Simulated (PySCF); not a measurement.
C$_{4}$H$_{7}$NOSi (SMILES C[SiH2]c1cnoc1)

Input file:

```
{"job": {"kind": "nmr", "xc": "PBE0", "basis": "pcSseg-1"}, "charge": 0, "multiplicity": 1}
C     -2.119685     0.620509     0.146892
Si    -0.972681    -0.833972    -0.261940
C      0.797359    -0.245370    -0.076859
C      1.386270     0.483805     0.992410
N      2.647230     0.719476     0.779035
O      2.955627     0.170148    -0.417872
C      1.859400    -0.401154    -0.922427
H     -1.956258     0.983121     1.158263
H     -1.957699     1.455041    -0.530314
H     -3.162619     0.329095     0.067403
H     -1.156001    -1.283181    -1.646473
H     -1.194882    -1.944932     0.672695
H      0.919407     0.830114     1.891837
H      1.953854    -0.883173    -1.874814
```

Run with:

```sh
OMP_NUM_THREADS=1 python probes_run.py task.json out
```

Geometry: GFN2-xTB.

Method: PySCF 2.14.0, PBE0/pcSseg-1, SCF density, gas phase, non-relativistic.

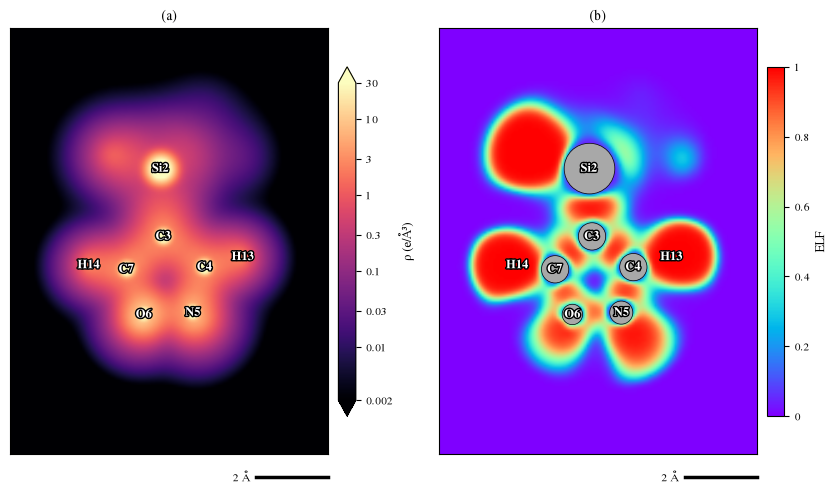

Figure 1. (a) total electron density; (b) electron localisation function on the plane of atoms C4, N5 and O6. Grey discs cover the atomic cores in the ELF map.

> Describe what can be read from this map.

Atoms in the plane: Si, C, N, O and H.
C–N (1.30 Å): ρ at the midpoint is about 2.7 e/Å³; the ELF peaks at about 0.90 between the atoms; localised, covalent bonding.
C–O (1.34 Å): ρ at the midpoint is about 2.5 e/Å³; the ELF peaks at about 0.90 between the atoms: a shared but strongly polarised pair.
N–O (1.35 Å): ρ is about 2.5 e/Å³ halfway; the ELF peaks at about 0.85 between the atoms; a shared electron pair.
C–C (1.37 Å): ρ at the midpoint is about 2.2 e/Å³; the ELF peaks at about 0.95 between the atoms (localised, covalent bonding).
C–Si (1.87 Å): the density is about 0.93 e/Å³ at the midpoint; the ELF peaks at about 0.95 between the atoms; a covalent bond.
The ELF also peaks beside N5 and O6, away from the bonds: lone-pair regions.

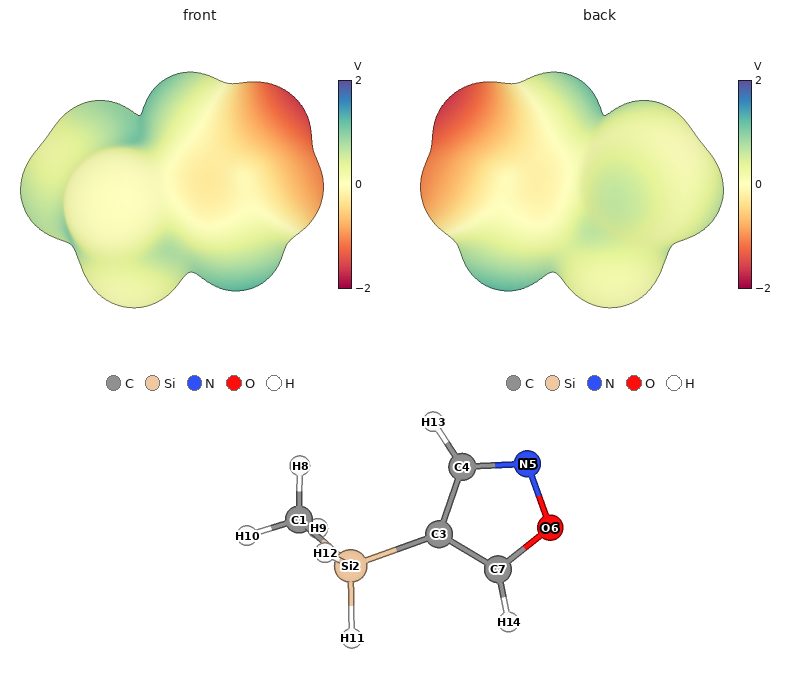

Figure 2. The electrostatic potential painted on the density surface at 0.001 e/bohr³, seen from the front and from behind; the colour scale runs from red (negative) to blue (positive). The bare structure is drawn below in the same view.

> Which sites attract a positive test charge, and which a negative one?

A positive charge is drawn to the negative regions and a negative charge to the positive ones. The most negative region (about −1.6 V) lies over N5, the most positive (about +1.2 V) over H14. N5 is a likely acceptor of a hydrogen bond.

> How polar is the molecule by this calculation?

Its dipole moment is 2.97 D.

Cost: the PBE0/pcSseg-1 NMR shielding run behind this (14 atoms in its input) took 27 s on one thread of Arm Neoverse V1, with a peak memory of 0.73 GiB. The host was shared, so the time is rough.
